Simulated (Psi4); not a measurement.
**M06-2X/def2-SVP run of C2H3N3 (1H-1,2,4-triazole)**

What is the vertical singlet–triplet gap of C2H3N3 (1H-1,2,4-triazole) at M06-2X/def2-SVP? Input form: a Python script.

The results are computed with Psi4 1.11.

### Step 1. The structure to begin with

The species is C2H3N3 (8 atoms), meant as a singlet with charge 0. SMILES: `c1nc[nH]n1`. The shape is that of a PBE0-D4/def2-TZVP optimisation.

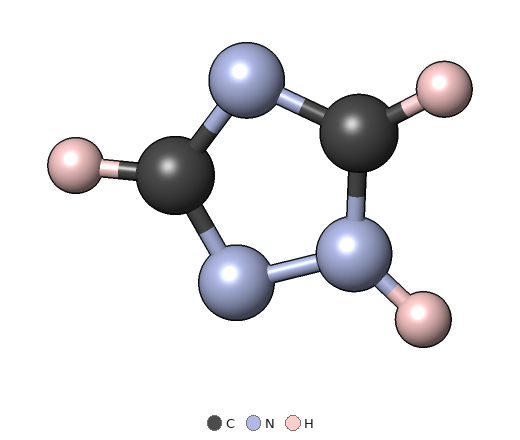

Viewed from a chosen angle; carbon dark grey, nitrogen light blue, hydrogen pink.

### Step 2. Energy and forces at M06-2X/def2-SVP

File c2h3n3.xyz:

```xyz
8
C2H3N3
C     -0.530960     1.103010    -0.164660
N      0.765900     0.955480     0.199070
C      0.902380    -0.348850     0.256780
N     -0.258410    -0.940460    -0.057820
N     -1.193820    -0.021370    -0.332430
H     -1.000220     2.063970    -0.309960
H      1.798670    -0.892590     0.514800
H     -0.483540    -1.919190    -0.105790
```

File c2h3n3.py:

```python
import psi4

psi4.set_memory(2200000000)
psi4.set_num_threads(1)
psi4.set_output_file('run.log', False)

with open('c2h3n3.xyz') as f:
    atoms = ''.join(f.readlines()[2:])
molecule = psi4.geometry('0 1\n' + atoms + 'symmetry c1')

options = {'basis': 'def2-SVP', 'puream': True, 'e_convergence': 1e-09, 'd_convergence': 1e-08, 'scf_type': 'pk', 'dft_radial_points': 99, 'dft_spherical_points': 590}
psi4.set_options(options)

E, wfn = psi4.gradient('m06-2x', return_wfn=True)
psi4.oeprop(wfn, 'QUADRUPOLE', 'WIBERG_LOWDIN_INDICES', 'MAYER_INDICES')
print('gradient / Eh bohr^-1')
print(E.np.round(6))
print(f'energy = {wfn.energy():.10f} Eh')
for k, v in sorted(psi4.core.scalar_variables().items()):
    print(f'{k:45s} {v:18.10f}')
```

Run with:

```bash
$ python c2h3n3.py
```

run.log:

```text
[...]
  Running in c1 symmetry.
[...]
  Nuclear repulsion =  166.512759256757988
[...]
  Multiplicity = 1
[...]
  Nalpha       = 18
  Nbeta        = 18
[...]
    Number of basis functions: 85
[...]
   @RKS iter   1:  -241.85285182907307    7.90530e-02   5.60982e-03 DIIS/ADIIS
[...]
   @RKS iter  13:  -241.97224449673249   -6.53699e-13   3.21300e-09 DIIS
[...]
    Orbital Energies [Eh]
    ---------------------
    Doubly Occupied:
       1A    -14.852782     2A    -14.787441     3A    -14.750997
       4A    -10.627052     5A    -10.597550     6A     -1.198978
       7A     -0.997149     8A     -0.928098     9A     -0.729803
      10A     -0.704517    11A     -0.652887    12A     -0.553088
      13A     -0.541889    14A     -0.491904    15A     -0.401828
      16A     -0.366572    17A     -0.351728    18A     -0.333871
[...]
  @RKS Final Energy:  -241.97224449673249
   => Energetics <=
    Nuclear Repulsion Energy =            166.5127592567579882
    One-Electron Energy =                -656.2781399131229136
    Two-Electron Energy =                 263.5197162299264733
    DFT Exchange-Correlation Energy =     -15.7265800702940357
    Empirical Dispersion Energy =           0.0000000000000000
    VV10 Nonlocal Energy =                  0.0000000000000000
    Total Energy =                       -241.9722444967324861
[...]
  -Total Gradient:
     Atom            X                  Y                   Z
    ------   -----------------  -----------------  -----------------
       1       -0.000435781022     0.002054367190    -0.000158923911
       2       -0.001326440776     0.000459412686    -0.000369322098
       3       -0.001450052686    -0.005640666331    -0.000324053607
       4        0.007078385557    -0.004584749200     0.002044699911
       5       -0.002758817824     0.003224410214    -0.000816126339
       6        0.002829787597    -0.005760365687     0.000876148317
       7       -0.005089737626     0.003544082545    -0.001472869610
       8        0.001130623295     0.006726821242     0.000213955694
[...]
 Multipole Moments:
 ------------------------------------------------------------------------------------
     Multipole            Electronic (a.u.)      Nuclear  (a.u.)        Total (a.u.)
 ------------------------------------------------------------------------------------
 L = 1.  Multiply by 2.5417464519 to convert [e a0] to [Debye]
 Dipole X            :         -0.2977171            0.4936342            0.1959171
 Dipole Y            :         -0.1213587           -1.0343636           -1.1557223
 Dipole Z            :         -0.0811469            0.1531891            0.0720421
 Magnitude           :                                                    1.1744222
 L = 2.  Multiply by 1.3450342976 to convert [e a0^2] to [Debye ang]
 Quadrupole XX       :       -114.0805478           90.9075765          -23.1729713
 Quadrupole XY       :          0.3323625           -3.2559970           -2.9236346
[...]
```

The script printed:

```text
gradient / Eh bohr^-1
[[-0.000436  0.002054 -0.000159]
 [-0.001326  0.000459 -0.000369]
 [-0.00145  -0.005641 -0.000324]
 [ 0.007078 -0.004585  0.002045]
 [-0.002759  0.003224 -0.000816]
 [ 0.00283  -0.00576   0.000876]
 [-0.00509   0.003544 -0.001473]
 [ 0.001131  0.006727  0.000214]]
energy = -241.9722444967 Eh
CURRENT ENERGY                                   -241.9722444967
CURRENT REFERENCE ENERGY                         -241.9722444967
DD SOLVATION ENERGY                                 0.0000000000
DFT FUNCTIONAL TOTAL ENERGY                      -241.9722444967
DFT TOTAL ENERGY                                 -241.9722444967
DFT VV10 ENERGY                                     0.0000000000
DFT XC ENERGY                                     -15.7265800703
GRID ELECTRONS ALPHA                               17.9999997061
GRID ELECTRONS BETA                                17.9999997061
GRID ELECTRONS TOTAL                               35.9999994122
NUCLEAR REPULSION ENERGY                          166.5127592568
ONE-ELECTRON ENERGY                              -656.2781399131
PCM POLARIZATION ENERGY                             0.0000000000
PE ENERGY                                           0.0000000000
SCF ITERATION ENERGY                             -241.9722444967
SCF ITERATIONS                                     13.0000000000
SCF TOTAL ENERGY                                 -241.9722444967
TWO-ELECTRON ENERGY                               263.5197162299
XC GRID RADIAL POINTS                              99.0000000000
XC GRID SPHERICAL POINTS                          590.0000000000
XC GRID TOTAL POINTS                           437847.0000000000
```

Wall time 85 s (1 thread of AMD EPYC 7R43 (Zen 3), shared host); peak memory 1.1 GiB.

### Step 3. The triplet: a single-point energy at UM06-2X/def2-SVP

File run.py:

```python
import psi4

psi4.set_memory('2200 MB')
psi4.set_num_threads(1)
psi4.core.set_output_file('output.dat', False)

mol = psi4.geometry("""
0 3
C     -0.530960     1.103010    -0.164660
N      0.765900     0.955480     0.199070
C      0.902380    -0.348850     0.256780
N     -0.258410    -0.940460    -0.057820
N     -1.193820    -0.021370    -0.332430
H     -1.000220     2.063970    -0.309960
H      1.798670    -0.892590     0.514800
H     -0.483540    -1.919190    -0.105790
symmetry c1
no_reorient
no_com
""")

options = {'basis': 'def2-SVP', 'reference': 'uks', 'puream': True, 'e_convergence': 1e-09, 'd_convergence': 1e-08, 'scf_type': 'pk', 'dft_radial_points': 99, 'dft_spherical_points': 590, 'maxiter': 100}
psi4.set_options(options)

e, wfn = psi4.energy('M06-2X', return_wfn=True)
psi4.oeprop(wfn, 'QUADRUPOLE', 'LOWDIN_CHARGES', 'MULLIKEN_CHARGES', title='M06-2X')
print(f'M06-2X energy: {e:.10f} Eh')
```

Run with:

```bash
$ python run.py
```

output.dat, cut to the lines that bear on the results:

```text
[...]
  Running in c1 symmetry.
[...]
  Nuclear repulsion =  166.512759256757988
[...]
  Multiplicity = 3
[...]
  Nalpha       = 19
  Nbeta        = 17
[...]
    Number of basis functions: 85
[...]
   @UKS iter   1:  -241.65090795208181    2.80997e-01   5.66633e-03 DIIS/ADIIS
[...]
   @UKS iter  19:  -241.77742964968087   -2.24532e-12   5.96234e-09 DIIS
[...]
   @S^2 Observed:                2.033614354E+00
[...]
  @UKS Final Energy:  -241.77742964968087
   => Energetics <=
    Nuclear Repulsion Energy =            166.5127592567579882
    One-Electron Energy =                -656.1005415663961458
    Two-Electron Energy =                 263.5453386710886434
    DFT Exchange-Correlation Energy =     -15.7349860111313937
    Empirical Dispersion Energy =           0.0000000000000000
    VV10 Nonlocal Energy =                  0.0000000000000000
    Total Energy =                       -241.7774296496808972
[...]
 Multipole Moments:
 ------------------------------------------------------------------------------------
     Multipole            Electronic (a.u.)      Nuclear  (a.u.)        Total (a.u.)
 ------------------------------------------------------------------------------------
 L = 1.  Multiply by 2.5417464519 to convert [e a0] to [Debye]
 Dipole X            :          4.3565077           -4.2724440            0.0840637
 Dipole Y            :         -8.0011282            7.0537807           -0.9473475
 Dipole Z            :          1.3349959           -1.2972781            0.0377178
 Magnitude           :                                                    0.9518176
 L = 2.  Multiply by 1.3450342976 to convert [e a0^2] to [Debye ang]
 Quadrupole XX       :       -114.7248949           91.4078571          -23.3170377
 Quadrupole XY       :          0.9734700           -4.0789494           -3.1054794
[...]
  Mulliken Charges: (a.u.)
   Center  Symbol    Alpha    Beta     Spin     Total
       1     C     3.24179  2.65080  0.59099  0.10741
       2     N     3.50068  3.72810 -0.22742 -0.22878
       3     C     3.27798  2.56843  0.70955  0.15359
       4     N     3.71948  3.45094  0.26854 -0.17042
       5     N     3.92973  3.19061  0.73911 -0.12034
       6     H     0.45772  0.48820 -0.03048  0.05408
       7     H     0.45881  0.49316 -0.03435  0.04803
       8     H     0.41382  0.42976 -0.01594  0.15642
   Total alpha = 19.00000, Total beta = 17.00000, Total charge = -0.00000
[...]
```

The script printed:

```text
M06-2X energy: -241.7774296497 Eh
```

It took 3 min on 1 thread of AMD EPYC 7R43 (Zen 3), shared host; peak memory 1.1 GiB.

### Step 4. Outcome

Level: M06-2X/def2-SVP.

| quantity | value |
| --- | --- |
| singlet: total energy | -241.97224 Eh |
| singlet: dipole moment | 2.99 D |
| singlet: HOMO energy | -9.09 eV |
| singlet: LUMO energy | 1.32 eV |
| singlet: HOMO–LUMO gap | 10.41 eV |
| singlet: largest force on an atom | 0.446 eV/Å |
| triplet: total energy | -241.77743 Eh |
| triplet: dipole moment | 2.42 D |
| triplet: HOMO energy (highest over α and β) | -3.82 eV |
| triplet: LUMO energy (lowest over α and β) | -3.72 eV |
| triplet: ⟨S²⟩ | 2.034 |
| vertical energy of the triplet above the singlet | 5.301 eV |

What this shows: At this shape the triplet lies 5.30 eV (511 kJ/mol) above the singlet. The largest force (singlet) is 0.45 eV/Å: the shape isn't a stationary point for this species at this level. Mulliken charges (triplet) run from -0.23 on N2 to +0.16 on H8.
